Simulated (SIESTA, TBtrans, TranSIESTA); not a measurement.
# Green-function transport: 4 layers of Au in Nb(100), on the host's in-plane sites, part 3 of 3

Aim: how much does the transmission of 4 layers of Au in Nb(100), on the host's in-plane sites hang on the level of theory, and what does each level cost? The current runs along the third cell vector; the first and last atoms are layers of the leads.

SIESTA 5.4.2, TranSIESTA 5.4.2 and TBtrans 5.4.2; PBE, numerical atomic orbitals (DZP), PseudoDojo norm-conserving files converted to PSML; other levels are named step by step (the session's first sound run).

So far, conductance (G₀): step 4 (T(E) at 0 V, case PBE, DZP) 0.735; step 6 (case energy shift 0.02 Ry) 0.716; step 8 (case basis SZ) 0.735.

### Step 10. Transmission at zero bias, case basis DZ

This step: PBE, numerical atomic orbitals (DZ), PseudoDojo norm-conserving files converted to PSML; open system by non-equilibrium Green functions (TBtrans 5.4.2).

Contents of TBT.fdf:

```
TS.Voltage 0 eV
%block TBT.k
  16 0 0 0.0
  0 16 0 0.0
  0 0 1 0.0
%endblock TBT.k
%block TBT.Contour.line
  from -1.02 eV to 1.02 eV
  delta 0.04 eV
  method mid-rule
%endblock TBT.Contour.line
TBT.T.Bulk true
TBT.DOS.Gf true
TBT.T.Eig 0
TBT.Elecs.Eta 0.0001 eV
%include DEV.fdf
```

Command:

```
> OMP_NUM_THREADS=1 mpirun -n 4 tbtrans TBT.fdf > dz.tbt0.out
```

Output:

```text
[set-up: chosen lines alone; mixer, timer, moment and ruler lines and repeats of a warning are left out throughout]
                           *  WELCOME TO TBtrans  *
reinit: Reading from file TBT.fdf
reinit: System Label: DEV
tbt: Number of transport k-points = 130
tbt: Electronic temperature (reference)             =  300.0000 K
tbt: No applied bias
tbt:           >> Electrodes <<
tbt: >> Left
tbt:   Chemical shift                               =    0.000000 eV
tbt:   Electronic temperature                       =  300.000000 K
[...]
tbt:   Chemical shift                               =    0.000000 eV
tbt:   Electronic temperature                       =  300.000000 K
tbt:   Electrode self-energy imaginary Eta          =  0.1000E-03 eV
ts:              >> TBtrans contour <<
 Left principal cell is perfect!
 Right principal cell is perfect!
Region (8): [A]-device
  [ 5 -- 12 ]
  [ 1 -- 4 ]
  [ 5 -- 8 ]
  [ 13 -- 16 ]
  [ 9 -- 12 ]
Region (3): [TRI] device region
tbt: [memory] sum of electrode and sparse: 4.658 MB
tbt: Estimated file size of DEV.TBT.nc: 6.559 MB
[...]
Currents (ensure entire Fermi function window):
Left -> Right, V [V] / I [A]:  0.00000     V /  0.00000     A
Left -> Right, V [V] / P [W]:  0.00000     V /  0.00000     W
```

Wall time 51 s (4 MPI ranks of Arm Neoverse V2, shared host); peak memory 0.2 GiB.

One spin. Transmission against energy, zero at the Fermi level:

```csv
energy (eV),transmission
-1.000,0.486
-0.880,0.401
-0.760,0.365
-0.640,0.467
-0.520,0.464
-0.400,0.558
-0.280,0.635
-0.160,0.753
-0.080,0.756
-0.040,0.751
0.000,0.749
0.040,0.744
0.160,0.722
0.280,0.682
0.400,0.529
0.520,0.432
0.640,0.424
0.760,0.414
0.880,0.377
1.000,0.366
```

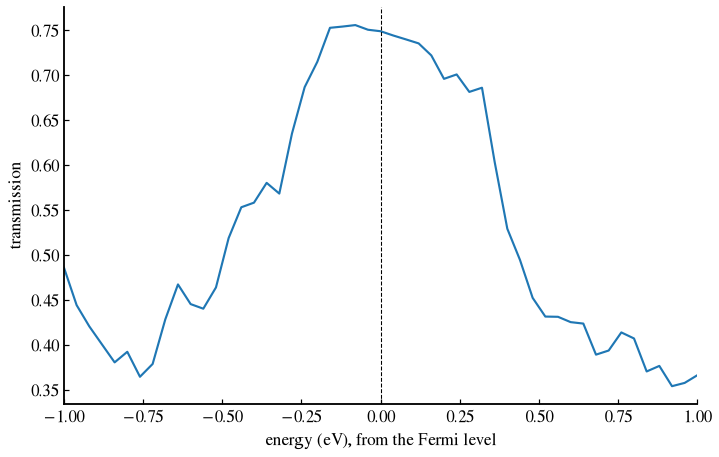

Transmission, plotted against energy.

The conductance is 0.748 G0, 1.8 % over that of the case PBE, DZP. Per area that is a resistance of 0.00190 Ω µm², or 1.39 fΩ m² once the contact resistance of the lead's 2.786 channels (thermal mean) is taken off.

### Step 11. The junction at zero bias, case periodic cell

This step: PBE, numerical atomic orbitals (DZP), PseudoDojo norm-conserving files converted to PSML; periodic run of the junction (SIESTA 5.4.2).

Changed here: periodic cell. A periodic run needs no contour and no self-energies in its cycle; at zero bias it agrees with the open one where the leads screen well.

Contents of DEV.fdf:

```
SystemLabel DEV
NumberOfAtoms 16
NumberOfSpecies 2
%block ChemicalSpeciesLabel
  1 41 Nb
  2 79 Au
%endblock ChemicalSpeciesLabel
LatticeConstant 1.0 Ang
%block LatticeVectors
  3.320000 0.000000 0.000000
  0.000000 3.320000 0.000000
  0.000000 0.000000 26.498578
%endblock LatticeVectors
AtomicCoordinatesFormat Ang
%block AtomicCoordinatesAndAtomicSpecies
  0.000000 0.000000 0.830000 1
  1.660000 1.660000 2.490000 1
  0.000000 0.000000 4.150000 1
  1.660000 1.660000 5.810000 1
  0.000000 0.000000 7.470000 1
  1.660000 1.660000 9.130000 1
  0.000000 0.000000 10.782322 2
  1.660000 1.660000 12.426967 2
  0.000000 0.000000 14.071611 2
  1.660000 1.660000 15.716255 2
  0.000000 0.000000 17.368578 1
  1.660000 1.660000 19.028578 1
  0.000000 0.000000 20.688578 1
  1.660000 1.660000 22.348578 1
  0.000000 0.000000 24.008578 1
  1.660000 1.660000 25.668578 1
%endblock AtomicCoordinatesAndAtomicSpecies
XC.Functional GGA
XC.Authors PBE
PAO.BasisSize DZP
PAO.EnergyShift 0.01 Ry
PAO.SplitNorm 0.15
Mesh.Cutoff 300 Ry
ElectronicTemperature 300 K
Spin non-polarized
MaxSCFIterations 200
SCF.MustConverge true
SCF.DM.Tolerance 0.0001
SCF.H.Tolerance 0.001 eV
SCF.Mixer.Method Pulay
SCF.Mixer.Weight 0.05
SCF.Mixer.History 10
WriteMullikenPop 1
%block kgrid.MonkhorstPack
  8 0 0 0.0
  0 8 0 0.0
  0 0 2 0.0
%endblock kgrid.MonkhorstPack
%block TS.Elecs
  Left
  Right
%endblock TS.Elecs
%block TS.Elec.Left
  HS ELEC.TSHS
  DM-init bulk
  chemical-potential Left
  semi-inf-direction -A3
  electrode-position 1
  bulk true
  Eta 0.0001 eV
  Out-of-core true
  tbt.Out-of-core false
%endblock TS.Elec.Left
%block TS.Elec.Right
  HS ELEC.TSHS
  DM-init bulk
  chemical-potential Right
  semi-inf-direction +A3
  electrode-position end -1
  bulk true
  Eta 0.0001 eV
  Out-of-core true
  tbt.Out-of-core false
%endblock TS.Elec.Right
%block TS.ChemPots
  Left
  Right
%endblock TS.ChemPots
%block TS.ChemPot.Left
  mu V/2
  contour.eq
    begin
      C-Left
      T-Left
    end
%endblock TS.ChemPot.Left
%block TS.Contour.C-Left
  part circle
  from -130.0 eV + V/2 to -10 kT + V/2
  points 40
  method g-legendre
%endblock TS.Contour.C-Left
%block TS.Contour.T-Left
  part tail
  from prev to inf
  points 10
  method g-fermi
%endblock TS.Contour.T-Left
%block TS.ChemPot.Right
  mu -V/2
  contour.eq
    begin
      C-Right
      T-Right
    end
%endblock TS.ChemPot.Right
%block TS.Contour.C-Right
  part circle
  from -130.0 eV - V/2 to -10 kT - V/2
  points 40
  method g-legendre
%endblock TS.Contour.C-Right
%block TS.Contour.T-Right
  part tail
  from prev to inf
  points 10
  method g-fermi
%endblock TS.Contour.T-Right
TS.Elecs.Neglect.Principal true
TS.Contours.Eq.Pole 2.5 eV
%block TS.Contours.nEq
  neq
%endblock TS.Contours.nEq
%block TS.Contour.nEq.neq
  part line
  from -|V|/2 - 5 kT to |V|/2 + 5 kT
  delta 0.02 eV
  method mid-rule
%endblock TS.Contour.nEq.neq
Diag.ParallelOverK true
SaveElectrostaticPotential true
DM.UseSaveDM true
SolutionMethod diagon
TS.HS.Save true
```

Command:

```
> OMP_NUM_THREADS=1 mpirun -n 4 siesta DEV.fdf > periodic.scf0.out
```

Output:

```text
[...]
initatomlists: Number of atoms, orbitals, and projectors:     16   304   316
siesta: k-grid: Number of k-points = 77
Attempting to read DM from file... Failed...
InitMesh: MESH = 36 x 36 x 288 = 373248
[...]
iscf     Eharris(eV)        E_KS(eV)     FreeEng(eV)     dDmax    Ef(eV) dHmax(eV)
[...]
scf:   25   -36456.308077   -36456.308073   -36456.346741  0.000047 -3.359970  0.003853
   scf:   26   -36456.308088   -36456.308081   -36456.346744  0.000130 -3.360408  0.002338
   scf:   27   -36456.308079   -36456.308080   -36456.346744  0.000070 -3.360504  0.003546
   scf:   28   -36456.308084   -36456.308082   -36456.346744  0.000033 -3.360592  0.000961
[...]
SCF Convergence by DM+H criterion
max |DM_out - DM_in|         :     0.0000325788
max |H_out - H_in|      (eV) :     0.0009609725
SCF cycle converged after 28 iterations
siesta:         Total =  -36456.308082
siesta:         Fermi =      -3.360592
Job completed
```

The job ended after 87 s (4 MPI ranks; peak memory 1.1 GiB).

Counted from each run's Fermi level, the end layer's on-site energies lie 0.011 eV from those of the bulk electrode, a small step on average.

### Step 12. T(E) at 0 V, case periodic cell

This step: PBE, numerical atomic orbitals (DZP), PseudoDojo norm-conserving files converted to PSML; Hamiltonian of the periodic cell between leads' self-energies (TBtrans 5.4.2).

TBT.fdf: that of step 10 with these lines changed.

```diff
@@ -1,2 +1,3 @@
 TS.Voltage 0 eV
+TBT.HS DEV.TSHS
 %block TBT.k
```

Command:

```
> OMP_NUM_THREADS=1 mpirun -n 4 tbtrans TBT.fdf > periodic.tbt0.out
```

Output:

```text
[set-up: chosen lines alone; mixer, timer, moment and ruler lines and repeats of a warning are left out throughout]
                           *  WELCOME TO TBtrans  *
reinit: Reading from file TBT.fdf
reinit: System Label: DEV
tbt: Number of transport k-points = 130
tbt: Electronic temperature (reference)             =  300.0000 K
tbt: No applied bias
tbt:           >> Electrodes <<
tbt: >> Left
tbt:   Chemical shift                               =    0.000000 eV
tbt:   Electronic temperature                       =  300.000000 K
[...]
tbt:   Chemical shift                               =    0.000000 eV
tbt:   Electronic temperature                       =  300.000000 K
tbt:   Electrode self-energy imaginary Eta          =  0.1000E-03 eV
ts:              >> TBtrans contour <<
 Left principal cell is perfect!
 Right principal cell is perfect!
Region (8): [A]-device
  [ 5 -- 12 ]
  [ 1 -- 4 ]
  [ 5 -- 8 ]
  [ 13 -- 16 ]
  [ 9 -- 12 ]
Region (3): [TRI] device region
tbt: [memory] sum of electrode and sparse: 8.422 MB
tbt: Estimated file size of DEV.TBT.nc: 7.773 MB
[...]
Currents (ensure entire Fermi function window):
Left -> Right, V [V] / I [A]:  0.00000     V /  0.00000     A
Left -> Right, V [V] / P [W]:  0.00000     V /  0.00000     W
```

Run time: 76 s. Hardware: 4 MPI ranks; peak memory 0.22 GiB.

One spin. The transmission by energy, zero at the Fermi level:

```
energy (eV)  transmission
     -1.000         0.450
     -0.840         0.368
     -0.680         0.447
     -0.600         0.543
     -0.520         0.505
     -0.400         0.641
     -0.240         0.747
     -0.160         0.787
     -0.080         0.755
      0.000         0.712
      0.080         0.771
      0.240         0.660
      0.360         0.680
      0.400         0.562
      0.520         0.412
      0.680         0.411
      0.840         0.475
      1.000         0.386
```

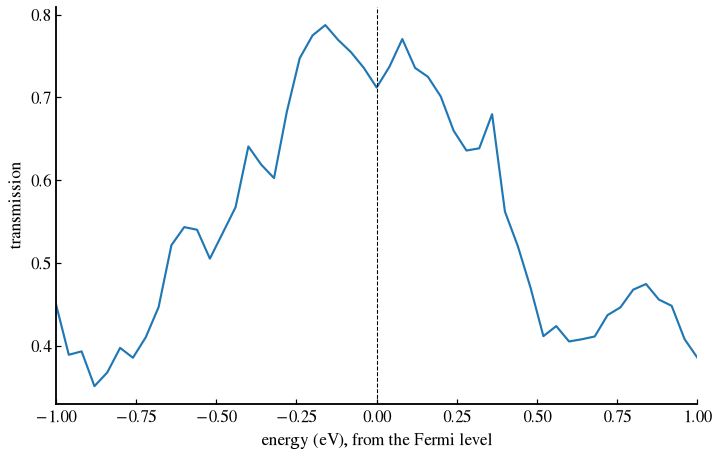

Transmission against energy.

The conductance is 0.732 G0, within 0.5 % of that of the case PBE, DZP. Per area that is a resistance of 0.00194 Ω µm², or 1.43 fΩ m² once the contact resistance of the lead's 2.759 channels (thermal mean) is taken off.

### Step 13. Levels compared

This step: transmission of one junction over levels of basis, functional and code, with cost (SIESTA post-processed).

The levels are set side by side. They share one geometry, unless a row names other leads, so they differ by the settings that each row names.

Times from shared hosts. Ladder, by row:

| level | program | T at E_F, sum over listed spins | conductance (G0) | r.m.s. of T(E) from the first row | core-minutes, all zero-bias steps |
| --- | --- | --- | --- | --- | --- |
| PBE, DZP | TBtrans | 0.7146 | 0.7346 | 0 | 25.16 |
| energy shift 0.02 Ry | TBtrans | 0.6999 | 0.7159 | 0.01388 | 21.74 |
| basis SZ | TBtrans | 0.7388 | 0.7347 | 0.07676 | 3.65 |
| basis DZ | TBtrans | 0.7491 | 0.7479 | 0.04921 | 11.61 |
| periodic cell | TBtrans | 0.712 | 0.7323 | 0.01233 | 11.66 |

1e-10 stands for smaller values and for energies where a level's lead has no channel. Table of transmission by energy, zero at the Fermi level:

| energy (eV) | PBE, DZP | energy shift 0.02 Ry | basis SZ | basis DZ | periodic cell |
| --- | --- | --- | --- | --- | --- |
| -1.000 | 0.461 | 0.463 | 0.488 | 0.486 | 0.450 |
| -0.800 | 0.366 | 0.352 | 0.407 | 0.392 | 0.397 |
| -0.600 | 0.552 | 0.543 | 0.503 | 0.446 | 0.543 |
| -0.400 | 0.648 | 0.639 | 0.733 | 0.558 | 0.641 |
| -0.200 | 0.788 | 0.773 | 0.844 | 0.715 | 0.775 |
| -0.160 | 0.794 | 0.778 | 0.874 | 0.753 | 0.787 |
| -0.120 | 0.775 | 0.756 | 0.876 | 0.754 | 0.769 |
| -0.080 | 0.761 | 0.741 | 0.835 | 0.756 | 0.755 |
| 0.000 | 0.715 | 0.700 | 0.739 | 0.749 | 0.712 |
| 0.080 | 0.766 | 0.745 | 0.637 | 0.740 | 0.771 |
| 0.200 | 0.711 | 0.700 | 0.641 | 0.696 | 0.701 |
| 0.360 | 0.681 | 0.664 | 0.542 | 0.604 | 0.680 |
| 0.400 | 0.584 | 0.567 | 0.546 | 0.529 | 0.562 |
| 0.600 | 0.410 | 0.411 | 0.523 | 0.425 | 0.405 |
| 0.800 | 0.471 | 0.464 | 0.473 | 0.407 | 0.468 |
| 1.000 | 0.391 | 0.385 | 0.437 | 0.366 | 0.386 |

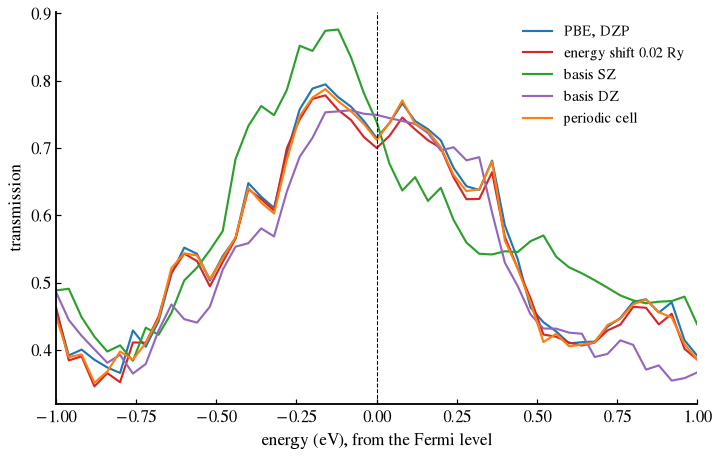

Transmission, plotted against energy.

### Step 14. The junction at zero bias: xc = "PBEsol"

This step: PBEsol, numerical atomic orbitals (DZP), PseudoDojo norm-conserving files converted to PSML; open system by non-equilibrium Green functions (TranSIESTA 5.4.2).

Changed here: functional PBEsol. The functional moves the levels of the channel against the Fermi level. The pseudopotentials stay those of the first functional, a mismatch that the program tolerates. The electrode was run again at this level first.

DEV.fdf: that of step 11 with these lines changed.

```diff
@@ -33,3 +33,3 @@
 XC.Functional GGA
-XC.Authors PBE
+XC.Authors PBEsol
 PAO.BasisSize DZP
@@ -42,4 +42,6 @@
 SCF.MustConverge true
-SCF.DM.Tolerance 0.0001
-SCF.H.Tolerance 0.001 eV
+SCF.DM.Tolerance 0.002
+SCF.H.Tolerance 0.03 eV
+TS.SCF.DM.Tolerance 0.0001
+TS.SCF.H.Tolerance 2.205e-04 Ry
 SCF.Mixer.Method Pulay
@@ -137,3 +139,5 @@
 DM.UseSaveDM true
-SolutionMethod diagon
-TS.HS.Save true
+SolutionMethod transiesta
+TS.Voltage 0 eV
+TS.SCF.dQ.Converge false
+TS.Contours.nEq.Eta 0.005 eV
```

Command:

```
> OMP_NUM_THREADS=1 mpirun -n 4 siesta DEV.fdf > dzp.v0.scf0.out
```

Output:

```text
[...]
initatomlists: Number of atoms, orbitals, and projectors:     16   304   316
siesta: k-grid: Number of k-points = 77
ts: Voltage                                         =    0.0000 Volts
Attempting to read DM, EDM from TSDE file... Failed...
Attempting to read DM from file... Failed...
InitMesh: MESH = 36 x 36 x 288 = 373248
[...]
iscf     Eharris(eV)        E_KS(eV)     FreeEng(eV)     dDmax    Ef(eV) dHmax(eV)
[...]
ts-scf:   31   -41967.403704   -41967.398548   -41967.398548  0.000444 -4.534476  0.007412
[...]
ts-scf:   33   -41967.363992   -41967.378094   -41967.378094  0.000550 -4.534476  0.006935
ts-q:   126.238    50.218     1.769    50.218     1.769 -0.668E-02
ts-scf:   34   -41967.386315   -41967.382100   -41967.382100  0.000080 -4.534476  0.002640
[...]
SCF Convergence by DM+H criterion
max |DM_out - DM_in|         :     0.0000804287
max |H_out - H_in|      (eV) :     0.0026403150
     Q(TS) - Q(dev)          :    -0.0066795665
SCF cycle converged after 34 iterations
Total charge                  [Q]  :    231.99332
Excess charge                [dQ]  : -6.67957E-03
siesta:         Total =  -36401.766295
siesta:         Fermi =      -4.534476
Job completed
```

Run time: 4.6 min. Hardware: 4 MPI ranks; peak memory 1.1 GiB.

The open region is not held to a fixed charge; it ends 0.0067 electron under neutrality, which is small.

### Step 15. Transmission at zero bias: xc = "PBEsol"

This step: PBEsol, numerical atomic orbitals (DZP), PseudoDojo norm-conserving files converted to PSML; open system by non-equilibrium Green functions (TBtrans 5.4.2).

TBT.fdf: that of step 12 with these lines changed.

```diff
@@ -1,3 +1,2 @@
 TS.Voltage 0 eV
-TBT.HS DEV.TSHS
 %block TBT.k
```

Command:

```
> OMP_NUM_THREADS=1 mpirun -n 4 tbtrans TBT.fdf > dzp.v0.tbt0.out
```

Output:

```text
[set-up: chosen lines alone; mixer, timer, moment and ruler lines and repeats of a warning are left out throughout]
                           *  WELCOME TO TBtrans  *
reinit: Reading from file TBT.fdf
reinit: System Label: DEV
tbt: Number of transport k-points = 130
tbt: Electronic temperature (reference)             =  300.0000 K
tbt: No applied bias
tbt:           >> Electrodes <<
tbt: >> Left
tbt:   Chemical shift                               =    0.000000 eV
tbt:   Electronic temperature                       =  300.000000 K
[...]
tbt:   Chemical shift                               =    0.000000 eV
tbt:   Electronic temperature                       =  300.000000 K
tbt:   Electrode self-energy imaginary Eta          =  0.1000E-03 eV
ts:              >> TBtrans contour <<
 Left principal cell is perfect!
 Right principal cell is perfect!
Region (8): [A]-device
  [ 5 -- 12 ]
  [ 1 -- 4 ]
  [ 5 -- 8 ]
  [ 13 -- 16 ]
  [ 9 -- 12 ]
Region (3): [TRI] device region
tbt: [memory] sum of electrode and sparse: 8.414 MB
tbt: Estimated file size of DEV.TBT.nc: 7.773 MB
[...]
Currents (ensure entire Fermi function window):
Left -> Right, V [V] / I [A]:  0.00000     V /  0.00000     A
Left -> Right, V [V] / P [W]:  0.00000     V /  0.00000     W
```

The job ended after 78 s (4 MPI ranks; peak memory 0.22 GiB).

One spin. Transmission against energy, zero at the Fermi level:

| energy (eV) | transmission |
| --- | --- |
| -1.000 | 0.486 |
| -0.920 | 0.392 |
| -0.800 | 0.369 |
| -0.720 | 0.390 |
| -0.600 | 0.541 |
| -0.520 | 0.521 |
| -0.400 | 0.640 |
| -0.320 | 0.609 |
| -0.200 | 0.783 |
| -0.160 | 0.789 |
| -0.120 | 0.774 |
| 0.000 | 0.717 |
| 0.080 | 0.769 |
| 0.120 | 0.740 |
| 0.200 | 0.712 |
| 0.320 | 0.640 |
| 0.360 | 0.679 |
| 0.400 | 0.587 |
| 0.480 | 0.466 |
| 0.600 | 0.417 |
| 0.720 | 0.433 |
| 0.800 | 0.472 |
| 0.840 | 0.476 |
| 0.880 | 0.453 |
| 1.000 | 0.397 |

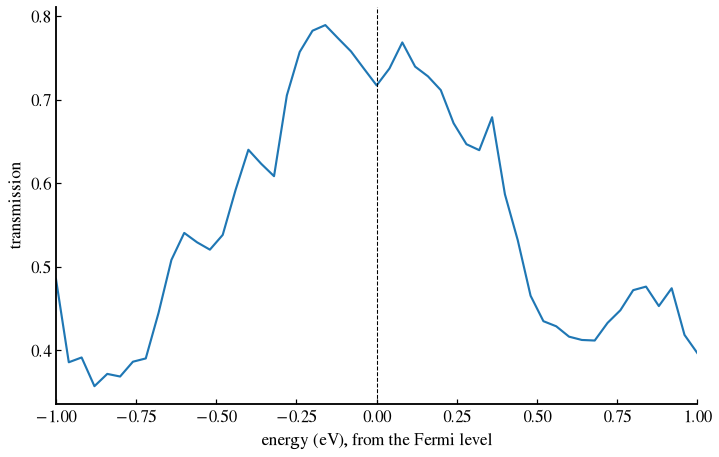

Transmission, plotted against energy.

The conductance is 0.735 G0, within 0.5 % of that of the case PBE, DZP. Per area that is a resistance of 0.00194 Ω µm², or 1.42 fΩ m² once the contact resistance of the lead's 2.782 channels (thermal mean) is taken off.

### Step 16. Summary of results

```yaml
conductance_pbe_dzp: 0.735 G₀
conductance_energy_shift_0p02_ry: 0.716 G₀
conductance_basis_sz: 0.735 G₀
conductance_basis_dz: 0.748 G₀
conductance_periodic_cell: 0.732 G₀
conductance_functional_pbesol: 0.735 G₀
```

**Reading.** The conductance is 0.735 G0 by PBE, DZP and spans 0.716 (energy shift 0.02 Ry) to 0.748 G0 (basis DZ) over the 5 levels of the ladder counted here; side tests aren't counted. So the choice hardly matters here. In the case PBE, DZP the junction passes 27 % of what the lead's channels allow. Among rungs that give a conductance the cost spans 3.6 to 25 core-minutes on shared hosts, where costs within about 30 % count as alike and the number of cycles enters too; among the ladder's rungs the cheapest within 10 % of the conductance by PBE, DZP is basis SZ, a match at the Fermi level that need not hold over the whole curve. The geometry stands as built, unrelaxed. The transverse mesh and the energy step were not refined, so the conductance is not shown to be converged. TranSIESTA warns that the electrodes have fewer than the 20 k-points along the current that it recommends. The film keeps the host's in-plane lattice and layer stacking, a strained phase that need not be stable. On a (100) face fcc and bcc stackings are joined by the ratio c/a, 1 for bcc and 1.41 for fcc; the thickest film has 0.99. Spin-orbit coupling is left out. Of the session's 19 records, 5 are not shown: repeated electrode runs and relaxations, cycles of the same form as earlier ones, some side tests of settings, or summaries that rest on unsound runs.

[Logs are printed without paths, hosts, clocks, repeated set-up lines and the standing remarks that a program may print on its own settings, such as how far it seeks lower states.]

[Hosts, paths, dates, database ids (printed as entryN), source tags and the programs' standing remarks are cut or masked in the printed files.]

[The hand estimate by Mott's formula is printed only where it lies within 25 % of the full integral.]
